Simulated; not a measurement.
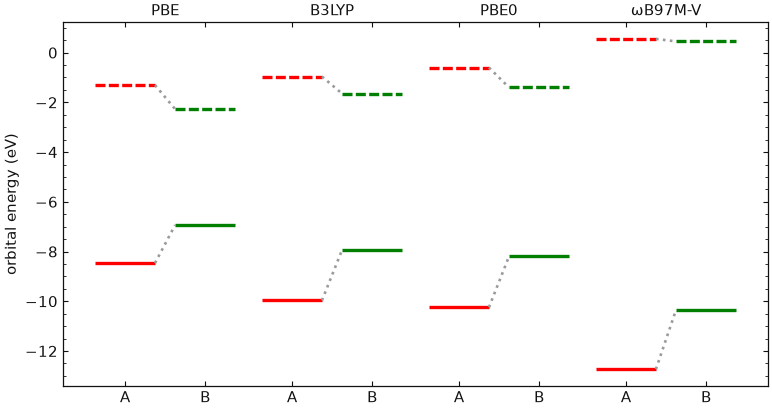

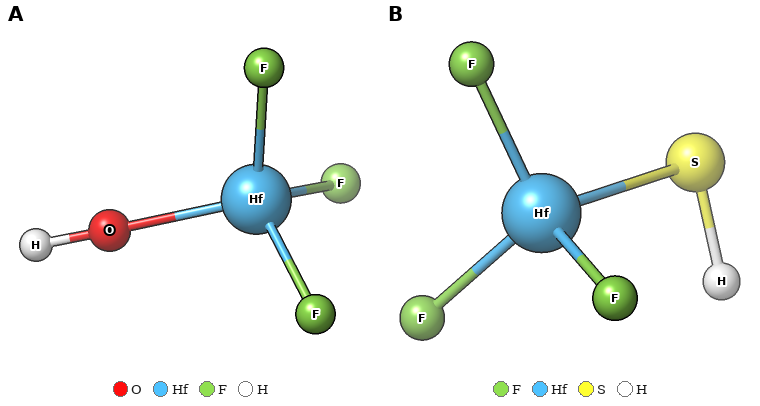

One change: A, HfHOF₃ (SMILES [OH][Hf]([F])([F])[F]), becomes B, HfHSF₃ (SMILES [F][Hf]([F])([F])[SH]). OH on Hf is replaced by SH. HOMO (solid) and LUMO (dashed) computed in def2-TZVPP at PBE0-D4/def2-TZVP geometries, both minima by their frequencies, gas phase. Empty levels above zero depend strongly on the basis.

### What does the change do to HOMO and LUMO?

PBE: the HOMO rises by 1.53 eV, the LUMO falls by 0.96 eV, and the separation goes from 7.16 to 4.67 eV. B3LYP: the HOMO rises by 2.03 eV, the LUMO falls by 0.69 eV, and the separation goes from 9.00 to 6.29 eV. PBE0: the HOMO rises by 2.04 eV, the LUMO falls by 0.80 eV, and the separation goes from 9.64 to 6.80 eV. ωB97M-V: the HOMO rises by 2.38 eV, the LUMO falls by 0.10 eV, and the separation goes from 13.28 to 10.81 eV.

### Do the functionals agree on the effect?

They agree on the direction for both levels; the HOMO shift lies between 1.53 and 2.38 eV and the LUMO shift between −0.96 and −0.10 eV, while the separations themselves differ by up to 6.1 eV between functionals.

Note: core potentials past krypton; spin-orbit coupling is left out, and with Hf it can shift these values.
